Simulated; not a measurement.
```sh
dft run in.yaml --threads 2 --pin off --events-out ev --progress --plain --max-ram 4352MiB
```

```yaml
crystal:
  periodic: [false, false, false]
  atoms:
    - {symbol: F, position_ang: [-0.199045, 0.129816, 1.728708]}
    - {symbol: Si, position_ang: [0.351951, -0.307453, 0.312656]}
    - {symbol: F, position_ang: [1.612800, -1.232704, 0.545456]}
    - {symbol: F, position_ang: [0.836096, 0.993609, -0.444227]}
basis:
  gaussian: {orbitals: def2-TZVPP}
magnetization: {spin_polarized: true, initial_magnetization: 1}
correlation: {method: ccsd_t}
scf: {omitted_lower_state_checks: [cluster_reference]}
```

Work out the structure from the coordinates.

The molecule is SiF₃. This geometry has C3v symmetry. It is an open-shell species. Coordination: 1 Si trigonal pyramidal.

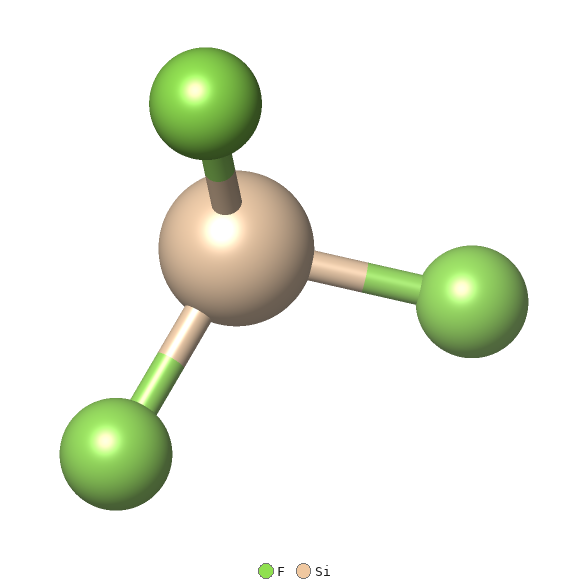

Timing: the CCSD(T)/def2-TZVPP run behind this (4 atoms in its input) needed 22 s of wall time on 2 threads of Arm Neoverse V1. The host was shared with other jobs. The program was a development build.
